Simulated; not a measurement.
# wB97M-V/STO-3G run of KF (SMILES [F][K])

Aim: the electronic atomisation energy of KF at wB97M-V/STO-3G, from 3 runs. 

Program for the calculation: unnamed code.

29 further runs of the same task are left out: 5 that didn't finish, 24 set aside as unsound or not needed.

### 1 The molecule

KF: 2 atoms, total charge 0, spin state singlet. As SMILES, `[F][K]`. Geometry: relaxed at PBE0-D4/def2-TZVP.

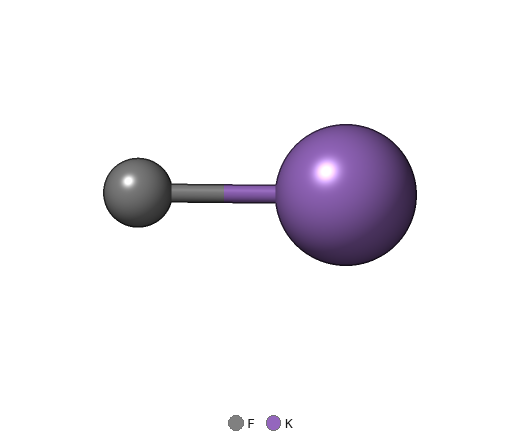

Viewed from a chosen angle; fluorine grey, potassium purple.

### 2 A single-point energy at wB97M-V/STO-3G

in.yaml reads:

```yaml
crystal:
  periodic: [false, false, false]
  atoms:
    - symbol: F
      position_ang: [0.946100, -0.362400, 0.470400]
    - symbol: K
      position_ang: [-0.916600, 0.302200, -0.466300]
basis:
  gaussian: {orbitals: STO-3G}
total_charge: 0
hamiltonian: {xc: {name: wB97M-V}}
accuracy: high
```

Started as:

```bash
$ dft run in.yaml --threads 1 --pin off --max-ram 2610MiB --events-out events.jsonl --progress --plain --runs-dir runs
```

The log of the run:

```text
Warning: RAYON_NUM_THREADS=1 ignored (pool sized by the plan → 1); use --threads N
Functional definition: wB97M-V
  name "wB97M-V"
  parameter omega = 0.3/bohr
  parameter cx = 0.15
  parameter cx01 = 1.007
  parameter cx10 = 0.259
  parameter css00 = 0.443
  parameter css04 = -1.437
  parameter css10 = -4.535
  parameter css20 = -3.390
  parameter css43 = 4.278
  parameter cos00 = 1.000
  parameter cos10 = 1.358
  parameter cos20 = 2.924
  parameter cos21 = -8.812
  parameter cos60 = -1.390
  parameter cos61 = 9.142
  parameter b = 6.0
  parameter c = 0.01
  gx(w, u) = 1 - cx + cx01*u + cx10*w
  gss(w, u) = css00 + css04*u^4 + css10*w + css20*w^2 + css43*w^4*u^3
  gos(w, u) = cos00 + cos10*w + (cos20 + cos21*u)*w^2 + (cos60 + cos61*u)*w^6
  exchange = spin_sum(e_x_unif_sr(omega)*gx(b97_w, b97_u_x)) + cx*exact_x_sr(omega) + exact_x_lr(omega)
  correlation = spin_sum(e_c_pw_mod_same_spin*gss(b97_w, b97_u_same))
      + integral(e_c_pw_mod_opposite_spin*gos(b97_w_opposite, b97_u_opposite)) + vv10(b, c)
359 factors; integrals over basis functions are off by at most 1.7e-7 eV
127 factors; integrals over basis functions are off by at most 1.3e-9 eV
mean field evaluation 1: about -18831.1919 eV, gradient 1.8e1 eV
mean field evaluation 2: about -18773.4864 eV, gradient 1.6e2 eV
mean field evaluation 4: about -18834.7607 eV, gradient 5.9e0 eV
mean field evaluation 8: about -18834.9263 eV, gradient 1.3e-1 eV
mean field evaluation 16: about -18834.9264 eV, gradient 8.5e-6 eV
mean field -18834.92640711 eV, -692.1707786897 hartree, gradient 1.4e-8 eV, S^2 0.000000; 0 other end points of the search recorded, 0 dependent functions left out
reference -18834.92640994 eV, -692.1707787935 hartree; 14, 14 occupied and 4, 4 virtual orbitals, 359 factors
Total energy: -18834.92640994 eV, -692.1707787935 hartree
```

It took 19 s on 1 thread of Arm Neoverse V1, shared host; peak memory 0.34 GiB.

### 3 The F atom, same level

in.yaml reads:

```yaml
crystal:
  periodic: [false, false, false]
  atoms:
    - symbol: F
      position_ang: [0.000000, 0.000000, 0.000000]
basis:
  gaussian: {orbitals: STO-3G}
magnetization: {spin_polarized: true, initial_magnetization: 1}
hamiltonian: {xc: {name: wB97M-V}}
accuracy: high
```

Run the same way, it converges to -98.28239 Eh (log not shown).

### 4 The K atom

job.yaml reads:

```yaml
crystal:
  periodic: [false, false, false]
  atoms:
    - {symbol: K, position_ang: [0.000000, 0.000000, 0.000000]}
basis:
  gaussian: {orbitals: STO-3G}
magnetization: {spin_polarized: true, initial_magnetization: 1}
hamiltonian: {xc: {name: wB97M-V}}
accuracy: high
```

Run the same way, it converges to -593.82012 Eh (log not shown).

### 5 Results

At wB97M-V/STO-3G:

```
                     quantity          value
       molecule: total energy  -692.17078 Eh
         F atom: total energy   -98.28239 Eh
                 F atom: ⟨S²⟩          0.750
         K atom: total energy  -593.82012 Eh
                 K atom: ⟨S²⟩          0.750
electronic atomisation energy       1.857 eV
```

What this shows: Taking the molecule apart into free atoms costs 1.86 eV (43 kcal/mol), before zero-point energy and without spin-orbit coupling. In a minimal basis such a difference can be off by several eV, whatever the method.
